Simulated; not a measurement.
**Single-point calculation, with input and output: Mg$_{3}$O**

Mg$_{3}$O (Pm-3m, 4 atoms in the cell), computed with DFT, PBE, all-electron LAPW, no spin polarisation.

Figures and captions count atoms from 1; the log counts them from 0 in places.

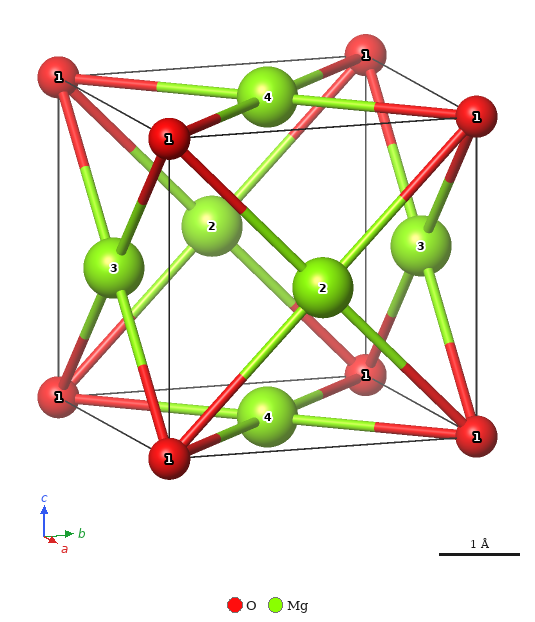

**Figure 1.** The structure as given in the input (ball-and-stick view of the cell of the calculation, seen slightly off an axis; atoms are numbered from 1 in the order of the input). An atom can appear more than once, as a periodic image.

Summary:

- outcome: converged
- space group (tolerance 0.01 Å): Pm-3m (221)
- electrons in bands (core shells apart): 36
- free energy: −18400.5112 eV
- Fermi energy: 6.341 eV
- pressure: −0.02 GPa
- largest force (length of the vector): under 0.001 eV/Å
- hardware: 1 thread of Arm Neoverse V2, 24 GiB of memory available, shared host
- wall time: 15 s
- peak memory: 0.29 GiB

Notes:

Settings chosen away from the usual ones: kpoints.mp_grid.grid = [7, 7, 7]. These settings are looser than, or depart from, a standard set-up, so the numbers are not reference values for this system.

The input:
```yaml
crystal:
  lattice:
    - [4.1219023305, 0.0, 0.0]
    - [0.0, 4.1219023305, 0.0]
    - [0.0, 0.0, 4.1219023305]
  atoms:
    - { symbol: O, position: [0.0, 0.0, 0.0] }
    - { symbol: Mg, position: [0.0, 0.5, 0.5] }
    - { symbol: Mg, position: [0.5, 0.0, 0.5] }
    - { symbol: Mg, position: [0.5, 0.5, 0.0] }
kpoints:
  mp_grid: { grid: [7, 7, 7] }
  band_path:
    path:
      - [0.0, 0.0, 0.0]
      - [0.0, 0.5, 0.0]
      - [0.5, 0.5, 0.0]
      - [0.0, 0.0, 0.0]
      - [0.5, 0.5, 0.5]
      - [0.0, 0.5, 0.0]
      - [0.5, 0.5, 0.5]
      - [0.5, 0.5, 0.0]
    npoints: 14
scf:
  occupations: { method: fermi_dirac, width: 0.05 }
hamiltonian:
  xc: pbe
  pseudopotentials: { kind: all_electron, lapw: { basis_error: 0.0005 } }
output:
  forces: true
  stress: true
  eigenvalues: true
  populations: true
```

Launch command:
```bash
dft run input.yaml --threads 1 --pin off --max-ram 3072MiB --backend cpu --events-out ev --progress --plain --runs-dir out
```

Output:
```
O: projections on atomic orbitals take those of the free atom 1s2 2s2 2p4, of charge +0.00 (hamiltonian.pseudopotentials.projection_atoms)
Mg: projections on atomic orbitals take those of the free atom 1s2 2s2 2p6 3s2, of charge +0.00 (hamiltonian.pseudopotentials.projection_atoms)
LAPW: plane waves up to 6.738 Å⁻¹, error target 5.0e-4 eV per atom; small_component_spin mean_spin; O in spheres of 1.521 Å, 6 of its electrons in bands, Dirac shells []; Mg in spheres of 1.394 Å, 10 of its electrons in bands, Dirac shells [] (how accurate: hamiltonian.pseudopotentials.lapw.basis_error, Limitations)
Engine: dft, aarch64-unknown-linux-gnu
Pseudopotentials: kind: all_electron
Pseudopotential: O, LAPW, valence charge 6, lapw/all_electron/scalar/gaussian/O, Koelling and Harmon's equation, gaussian nucleus
Pseudopotential: Mg, LAPW, valence charge 10, lapw/all_electron/scalar/gaussian/Mg, Koelling and Harmon's equation, gaussian nucleus
Functional definition: PBE
  parameter kappa = 0.804
  parameter beta = 0.06672455060314922
  exchange = pbe_x(kappa = kappa, mu = beta*pi^2/3)
  correlation = pbe_c(beta = beta)
Crystal: 4 atoms, lattice volume = 70.031 Å³
Basis set: ecut = 172.99519198437451 eV, 365 PW (Γ), exchange–correlation at level 2
Bands: 22, of which v1, the nominal top of the filled ones, is band 18 counted from 1 (17 counted from 0)
Symmetry: 48 space group operations
Space group: Pm-3m (ITA 221), of the structure as read, at distance tolerance 4.1e-5 Å
k-points: 20 of 343
Non-local potential: O, projectors of the file, none
Non-local potential: Mg, projectors of the file, none
Initial density: superposition of atomic densities (chi_scale 0.1, normalization cell, long waves kept (reshape's long-wave potential 0.06 eV rms))
Initial wavefunctions: plane waves of lowest kinetic energy (no species holds an atomic orbital)
Functional: x = pbe(κ = 0.804, μ = 0.2195149727645171), c = pbe(β = 0.06672455060314922)
iter 1 solved again at ethr=7.33e-3 eV; its pass at ethr=1.00e-1 eV (dr2=2.64e0 eV) is discarded
SCF iter   1: F=—  HF=-18402.697684 eV  |F-HF|=—  |Δ(HF+E_count)|=         —  Δρ=4.15e-2  dr2=2.64e0  ethr=7.33e-3  ⟨swp⟩=2.0  Hψ=3228  notcnv=0
preconditioner: auto → Kerker (q_TF=auto, 2.442 Å⁻¹)  [metal: Δε(μ)=0.279 eV  Ē_g=6.782 eV  σ=0.050 eV  W_gap=0.50  n_scr=18 (ndim 8)  ℏωp=14.0 eV  f_vac=0.000  D(μ)=2.38/eV (n_scr^D=18)]
SCF iter   2: F=—  HF=-18403.403059 eV  |F-HF|=—  |Δ(HF+E_count)|=   7.05e-1  Δρ=3.39e-2  dr2=2.04e0  ethr=7.33e-3  ⟨swp⟩=3.0  Hψ=1424  notcnv=0
preconditioner: auto → Resta (q_TF=auto, 2.442 Å⁻¹)  ε∞=8.3  [insulator: Δε(μ)=0.113 eV  Ē_g=5.177 eV  σ=0.050 eV  W_gap=0.51  n_scr=18 (ndim 8)  ℏωp=14.0 eV  f_vac=0.000  D(μ)=1.39/eV (n_scr^D=6)  ε∞_Penn≈8.3]
iter 3 solved again at ethr=3.99e-4 eV; its pass at ethr=5.66e-3 eV (dr2=1.44e-1 eV) is discarded
SCF iter   3: F=—  HF=-18400.717695 eV  |F-HF|=—  |Δ(HF+E_count)|=    2.69e0  Δρ=1.10e-2  dr2=1.43e-1  ethr=3.99e-4  ⟨swp⟩=2.0  Hψ=2083  notcnv=0
SCF iter   4: F=—  HF=-18400.510374 eV  |F-HF|=—  |Δ(HF+E_count)|=   2.07e-1  Δρ=4.46e-3  dr2=2.15e-2  ethr=3.97e-4  ⟨swp⟩=2.3  Hψ=1308  notcnv=0
SCF iter   5: F=—  HF=-18400.513707 eV  |F-HF|=—  |Δ(HF+E_count)|=         —  Δρ=2.94e-3  dr2=9.37e-3  ethr=5.98e-5  ⟨swp⟩=2.5  Hψ=1303  notcnv=0
the basis was enlarged: its passes take 115.4 KiB over the memory plan, 1 of 1 planned eigensolver slots
SCF iter   6: F=—  HF=-18400.512143 eV  |F-HF|=—  |Δ(HF+E_count)|=   1.56e-3  Δρ=9.87e-4  dr2=1.87e-3  ethr=2.60e-5  ⟨swp⟩=3.0  Hψ=1331  notcnv=0
SCF iter   7: F=—  HF=-18400.511533 eV  |F-HF|=—  |Δ(HF+E_count)|=   6.11e-4  Δρ=5.90e-4  dr2=6.89e-4  ethr=5.21e-6  ⟨swp⟩=2.0  Hψ=1223  notcnv=0
SCF iter   8: F=—  HF=-18400.511288 eV  |F-HF|=—  |Δ(HF+E_count)|=   2.45e-4  Δρ=2.93e-4  dr2=1.74e-4  ethr=1.91e-6  ⟨swp⟩=2.0  Hψ=1223  notcnv=0
SCF iter   9: F=—  HF=-18400.511241 eV  |F-HF|=—  |Δ(HF+E_count)|=   4.63e-5  Δρ=1.65e-4  dr2=5.33e-5  ethr=4.84e-7  ⟨swp⟩=2.0  Hψ=1223  notcnv=0
SCF iter  10: F=—  HF=-18400.511220 eV  |F-HF|=—  |Δ(HF+E_count)|=   2.13e-5  Δρ=2.03e-5  dr2=7.14e-7  ethr=1.48e-7  ⟨swp⟩=2.0  Hψ=1223  notcnv=0
SCF iter  11: F=-18400.511220 eV  HF=-18400.511220 eV  |F-HF|=3.73e-9  |Δ(HF+E_count)|=   2.48e-7  Δρ=2.09e-6  dr2=3.42e-9  ethr=1.98e-9  ⟨swp⟩=2.8  Hψ=1249  notcnv=0
SCF 1 converged in 11 iterations: F = -18400.511220 eV  dr2 = 3.42e-9
```

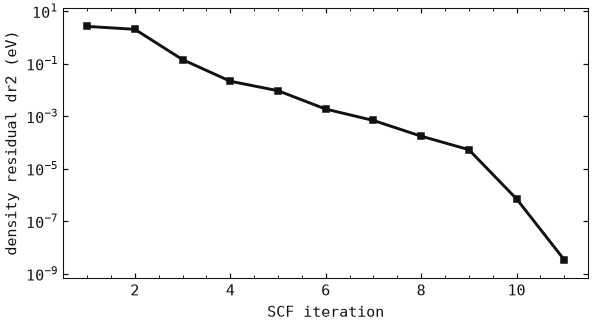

**Figure 2.** Convergence of the self-consistent field: density residual dr2 against the SCF iteration. The residual falls at every step.

```
NSCF: frozen V_eff on 99 k-points
SCF converged after 11 iterations
Free energy (F): -18400.511220 eV
Harris-Foulkes:  -18400.511220 eV  (|F-HF|=3.73e-9)
Internal energy: -18400.500886 eV  (E = F + TS)
E sigma→0 (E₀):  -18400.506053 eV
Entropy (-TS):   -0.010333 eV (-2.583 meV/atom)
Fermi energy:    6.341015 eV
--- Per-component energies (eV) ---
  E_band       = -1073.598729
  E_kinetic    = 18419.289245
  E_xc         = -1573.636233
  E_electrostatic = -35246.153898  (all electrons and nuclei)
  E_smearing   = -0.010333  (= −TS)
  E_closure    = 0.000000  (closes the sum)
  E_atoms      = -18390.571793  (free atoms, spherical and without spin; not in F)
  Σ components = -18400.511220   (vs F -18400.511220, Δ=0.00e0)
  Basis errors (estimates in eV, not in F): energy 1.2e-4 per atom: plane waves 9.8e-5 (5.2e-5 summed), levels above the bands 3.3e-27, relativity 6.3e-10, radial functions 2.2e-5, core shells 4.3e-11; eigenvalues (radial functions only) 7.1e-7; not estimated: angular momenta, meshes, grids; target (lapw.basis_error) 5.0e-4; muffin-tin radii O 1.521 Å, Mg 1.394 Å
--- Forces (eV/Å), atoms counted from 1 ---
  atom   1  O     -0.00000000     0.00000000     0.00000000
  atom   2  Mg    -0.00000000    -0.00000000    -0.00000000
  atom   3  Mg     0.00000000     0.00000000    -0.00000000
  atom   4  Mg     0.00000000     0.00000000     0.00000000
  max |Σ_I F_I| component: 1.07e-30 eV/Å
--- Stress (GPa, compression-positive) ---
       -0.018438       0.000000       0.000000
        0.000000      -0.018438       0.000000
        0.000000       0.000000      -0.018438
  P = ⅓ Tr σ = -0.0184 GPa (-0.184 kbar)
--- Band table (eV; the first three rows and the last of 20) ---
  k-point 0: bands = ["-70.0858", "-70.0754", "-70.0754", "-36.8668", "-36.8668", "-36.8668", "-36.8369", "-36.8369", "-36.8369", "-36.8074", "-36.8074", "-36.8074", "-10.9178", "0.1686", "3.1806", "3.1806", "3.1806", "8.5418", "8.5418", "8.7215", "8.7215", "8.7215"]
  k-point 1: bands = ["-70.0853", "-70.0759", "-70.0754", "-36.8652", "-36.8652", "-36.8643", "-36.8374", "-36.8374", "-36.8371", "-36.8102", "-36.8085", "-36.8085", "-10.9070", "0.1929", "3.1209", "3.2215", "3.2215", "7.2105", "8.6980", "8.6980", "8.7050", "9.5027"]
  k-point 2: bands = ["-70.0841", "-70.0771", "-70.0754", "-36.8611", "-36.8611", "-36.8573", "-36.8388", "-36.8388", "-36.8373", "-36.8179", "-36.8112", "-36.8112", "-10.8825", "0.2279", "3.1198", "3.3181", "3.3181", "5.8283", "8.6286", "8.6286", "9.1655", "10.3532"]
  k-point 19: bands = ["-70.0792", "-70.0787", "-70.0787", "-36.8768", "-36.8647", "-36.8645", "-36.8645", "-36.8191", "-36.8191", "-36.8187", "-36.8055", "-36.8055", "-10.7860", "2.2372", "2.4177", "2.4177", "3.7395", "5.7933", "5.7933", "6.2928", "8.9233", "9.2215"]
--- Löwdin populations: 4 sites ---
  site symbol       q [e]
     0      O      9.1507
     1     Mg     11.2720
     2     Mg     11.2720
     3     Mg     11.2720
  spilling = 0.023485 (of n_electrons = 44.000000)
```

File populations.tsv:
```
# site	symbol	l	j	q
# orbitals = lowdin
# n_electrons = 44.000000
# spilling = 0.023485
# projection_atom_O: 1s2 2s2 2p4
# projection_atom_Mg: 1s2 2s2 2p6 3s2
0	O	0_1S	-	1.999990
0	O	0_2S	-	1.993377
0	O	1_2P	-	5.157336
1	Mg	0_1S	-	1.999964
1	Mg	0_2S	-	1.996261
1	Mg	0_3S	-	1.276226
1	Mg	1_2P	-	5.999536
2	Mg	0_1S	-	1.999964
2	Mg	0_2S	-	1.996261
2	Mg	0_3S	-	1.276226
2	Mg	1_2P	-	5.999536
3	Mg	0_1S	-	1.999964
3	Mg	0_2S	-	1.996261
3	Mg	0_3S	-	1.276226
3	Mg	1_2P	-	5.999536
```
